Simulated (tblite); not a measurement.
# AlBNH2Cl (SMILES [Cl][Al]1[BH][NH]1) at GFN2-xTB

What is the vertical electron affinity of AlBNH2Cl at GFN2-xTB? 

Program for the calculation: tblite 0.8.0.

32 further runs of the same task are left out: 32 set aside as unsound or not needed.

## Step 1: The system as given

AlBNH2Cl: 6 atoms, total charge 0, spin state singlet. As SMILES, `[Cl][Al]1[BH][NH]1`. Geometry: a GFN2-xTB relaxation, a rough one for these elements and not checked as a minimum.

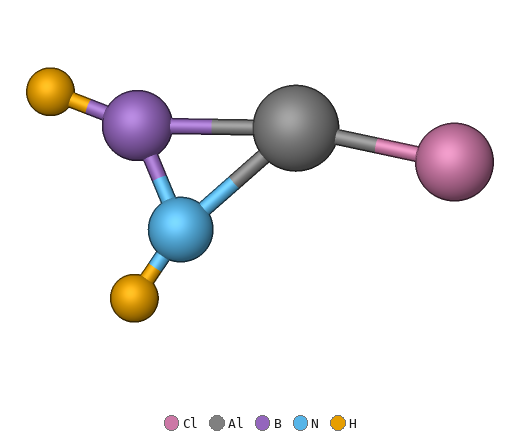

Viewed from a chosen angle; chlorine pink, aluminium grey, boron purple, nitrogen blue, hydrogen amber.

## Step 2: Energy and gradient at GFN2-xTB

start.xyz reads:

```xyz
6
start geometry
Cl    -1.381780    -2.680140     0.559380
Al    -0.372840    -1.122240    -0.256020
B      0.543100     0.567930    -0.724090
N      0.002450     0.542630     0.561750
H      1.135150     1.361160    -1.344100
H      0.073920     1.330660     1.203080
```

xtb_job.py reads:

```python
# GFN2-xTB energy and gradient
import json
import numpy as np
from tblite.interface import Calculator
from tblite.interface import symbols_to_numbers

symbols = list(map(str, np.loadtxt("start.xyz", skiprows=2, usecols=0, dtype=str, ndmin=1)))
numbers = np.array(symbols_to_numbers(symbols))
positions = np.loadtxt("start.xyz", skiprows=2, usecols=(1, 2, 3), ndmin=2) / 0.5291772

xtb = Calculator("GFN2-xTB", numbers, positions, charge=0, uhf=0)
xtb.set("accuracy", 0.1)
xtb.add("spin-polarization", 1.0)
result = xtb.singlepoint()

print(f"Total energy: {result.get('energy') * 2625.4996:.8f} kJ/mol")
eps = np.atleast_2d(result.get("orbital-energies")) * 27.211386
occ = np.atleast_2d(result.get("orbital-occupations"))
filled = occ.sum(axis=0) if eps.shape[0] == 1 else occ[0]
homo = np.nonzero(filled > 0.5)[0].max()
print("  MO   occupation   energy/eV")
for i in range(max(0, homo - 4), min(eps.shape[1], homo + 5)):
    print(f"{i + 1:4d} {filled[i]:10.4f} {eps[0, i]:12.4f}")
mu = result.get("dipole") * 2.541746
print(f"|mu|: {np.linalg.norm(mu):.4f} D, components " + " ".join(f"{c:.4f}" for c in mu))
q = result.get("charges")
g = result.get("gradient")
print("atom     charge      dE/dx        dE/dy        dE/dz   (Eh/bohr)")
for i, s in enumerate(symbols):
    print(f"{s:<2}{i + 1:<3} {q[i]:9.4f} {g[i, 0]:12.7f} {g[i, 1]:12.7f} {g[i, 2]:12.7f}")
print(f"gradient norm {np.linalg.norm(g):.6f} Eh/bohr")
out = {k: np.asarray(result.get(k)).tolist() for k in ("energy", "gradient", "charges", "dipole", "orbital-energies", "orbital-occupations")}
out.update(symbols=symbols, positions=(positions * 0.529177210903).tolist())
json.dump(out, open("results.json", "w"))
```

Launch:

```
$ python xtb_job.py
```

The log of the run:

```text
------------------------------------------------------------
  cycle        total energy    energy error   density error
------------------------------------------------------------
      1     -10.63712346146  -1.0719083E+01   4.7956683E-01
      2     -10.81582213940  -1.7869868E-01   3.1013479E-01
      3     -10.80355603025   1.2266109E-02   9.4185113E-02
      4     -10.79648185271   7.0741775E-03   7.2813827E-02
      5     -10.82778505411  -3.1303201E-02   4.5133893E-02
      6     -10.83992137590  -1.2136322E-02   1.4348000E-02
      7     -10.84104345327  -1.1220774E-03   8.3510722E-03
      8     -10.84104598202  -2.5287555E-06   3.5581563E-03
      9     -10.84108048916  -3.4507141E-05   1.9492370E-03
     10     -10.84108191025  -1.4210858E-06   9.0698968E-04
     11     -10.84108753027  -5.6200167E-06   3.7756978E-04
     12     -10.84108792235  -3.9207969E-07   4.1170945E-04
     13     -10.84108809831  -1.7596689E-07   1.5547056E-04
     14     -10.84108817688  -7.8569402E-08   2.6762131E-05
     15     -10.84108818201  -5.1272728E-09   1.3767215E-05
     16     -10.84108818233  -3.2041392E-10   8.8835452E-06
     17     -10.84108818249  -1.6261836E-10   4.4150516E-06
     18     -10.84108818249   5.2722271E-12   4.5441303E-06
     19     -10.84108818255  -6.0289551E-11   2.3837907E-06
     20     -10.84108818256  -1.2240875E-11   8.7688800E-07
------------------------------------------------------------

 total:                                   0.014 sec
Total energy: -28463.27268688 kJ/mol
  MO   occupation   energy/eV
   6     1.0000     -12.1122
   7     1.0000     -12.0974
   8     1.0000     -11.0571
   9     1.0000     -10.9415
  10     1.0000      -9.0936
  11     0.0000      -6.3653
  12     0.0000      -5.9561
  13     0.0000      -4.1201
  14     0.0000      -4.0541
|mu|: 0.9308 D, components 0.4769 0.5503 -0.5797
atom     charge      dE/dx        dE/dy        dE/dz   (Eh/bohr)
Cl1     -0.1264    0.0000112    0.0000829   -0.0000190
Al2      0.2637    0.0000228   -0.0000784   -0.0000573
B 3      0.2174    0.0001847    0.0000527   -0.0003061
N 4     -0.3914   -0.0000957    0.0000793    0.0003751
H 5     -0.0885   -0.0001063   -0.0000971    0.0000498
H 6      0.1252   -0.0000168   -0.0000393   -0.0000424
gradient norm 0.000575 Eh/bohr
```

It took 0.26 s on 1 thread of Intel Xeon at 2.70GHz, shared host.

## Step 3: The doublet anion, same level

script.py reads:

```python
import json
import numpy as np
from ase import Atom, Atoms
from tblite.ase import TBLite
from ase.units import Debye

molecule = Atoms([
    Atom("Cl", (-1.381780, -2.680140, 0.559380)),
    Atom("Al", (-0.372840, -1.122240, -0.256020)),
    Atom("B", (0.543100, 0.567930, -0.724090)),
    Atom("N", (0.002450, 0.542630, 0.561750)),
    Atom("H", (1.135150, 1.361160, -1.344100)),
    Atom("H", (0.073920, 1.330660, 1.203080)),
])
start = molecule.get_positions()

molecule.calc = TBLite(
    method="GFN2-xTB",
    charge=-1,
    multiplicity=2,
    accuracy=0.1,
    spin_polarization=1.0,
)
print(f"Potential energy: {molecule.get_potential_energy():.6f} eV")
print(f"Dipole: {np.linalg.norm(molecule.get_dipole_moment()) / Debye:.4f} D")
for a, q in zip(molecule, molecule.get_charges()):
    print(f"{a.symbol}{a.index + 1} {q:+.4f}")
print("Forces (eV/angstrom):")
for a, F in zip(molecule, molecule.get_forces()):
    print(f"{a.symbol:<2} {F[0]:11.6f} {F[1]:11.6f} {F[2]:11.6f}")
json.dump(dict(energy=molecule.get_potential_energy(), forces=molecule.get_forces().tolist(), dipole=molecule.get_dipole_moment().tolist(), charges=molecule.get_charges().tolist(),
               symbols=molecule.get_chemical_symbols(), start=start.tolist(), final=molecule.positions.tolist()), open("results.json", "w"))
```

Launch:

```
$ python script.py
```

The log of the run:

```text
------------------------------------------------------------
  cycle        total energy    energy error   density error
------------------------------------------------------------
      1     -10.59472457143  -1.0676684E+01   4.1126033E-01
      2     -10.00219311233   5.9253146E-01   4.2817320E-01
      3     -10.73451234963  -7.3231924E-01   2.8227482E-01
      4     -10.92339757345  -1.8888522E-01   1.5517503E-01
      5     -10.94844904178  -2.5051468E-02   1.3757822E-01
      6     -10.92982488871   1.8624153E-02   1.0878352E-01
      7     -10.94495476948  -1.5129881E-02   8.5468179E-02
      8     -10.96110729110  -1.6152522E-02   7.0624518E-02
      9     -10.96166364073  -5.5634963E-04   6.5758442E-02
     10     -10.96261100401  -9.4736328E-04   4.2668865E-02
     11     -10.96271706326  -1.0605925E-04   3.3851540E-02
     12     -10.96307035579  -3.5329253E-04   9.6664594E-03
     13     -10.96305834078   1.2015015E-05   4.7589425E-03
     14     -10.96307714435  -1.8803575E-05   2.0004229E-03
     15     -10.96307881711  -1.6727584E-06   5.3055486E-04
     16     -10.96307850217   3.1493609E-07   8.4544146E-04
     17     -10.96307917737  -6.7519702E-07   1.1067961E-04
     18     -10.96307918663  -9.2596277E-09   3.9301245E-05
     19     -10.96307918837  -1.7429311E-09   1.6774846E-05
     20     -10.96307918832   4.9881876E-11   1.5634171E-05
     21     -10.96307918842  -9.5097263E-11   1.5155736E-05
     22     -10.96307918851  -8.6920693E-11   1.0002034E-05
     23     -10.96307918855  -4.6515680E-11   4.2892308E-06
     24     -10.96307918856  -3.5207393E-12   1.9441780E-06
------------------------------------------------------------

 total:                                   0.017 sec
Potential energy: -298.320580 eV
Dipole: 6.0527 D
Cl1 -0.4468
Al2 +0.0342
B3 +0.1466
N4 -0.4807
H5 -0.2736
H6 +0.0203
Forces (eV/angstrom):
Cl   -1.438555   -2.134718    1.248714
Al    0.654795    0.514052   -1.023127
B     0.298925   -0.061299   -0.783986
N     0.098240    0.368422    0.138761
H     0.398473    0.987143    0.051758
H    -0.011879    0.326400    0.367880
```

It took 0.33 s on 1 thread of Intel Xeon at 2.70GHz, shared host.

## Step 4: Outcome

At GFN2-xTB:

```
                                         quantity         value
                   singlet AlBNH2Cl: total energy  -10.84109 Eh
                  singlet AlBNH2Cl: dipole moment        0.93 D
                    singlet AlBNH2Cl: HOMO energy      -9.09 eV
                    singlet AlBNH2Cl: LUMO energy      -6.37 eV
                  singlet AlBNH2Cl: HOMO–LUMO gap       2.73 eV
       singlet AlBNH2Cl: largest force on an atom    0.020 eV/Å
                      doublet anion: total energy  -10.96308 Eh
          doublet anion: largest force on an atom    2.861 eV/Å
vertical electron affinity (to the doublet anion)      3.320 eV
```

In words: At fixed nuclei the extra electron is bound by 3.32 eV (320 kJ/mol). A minimal valence basis can't be trusted even for the sign of an electron affinity. No empirical shift is applied, and without it xTB methods put this difference several eV too high. Mulliken charges (doublet anion) run from -0.48 on N4 to +0.15 on B3.
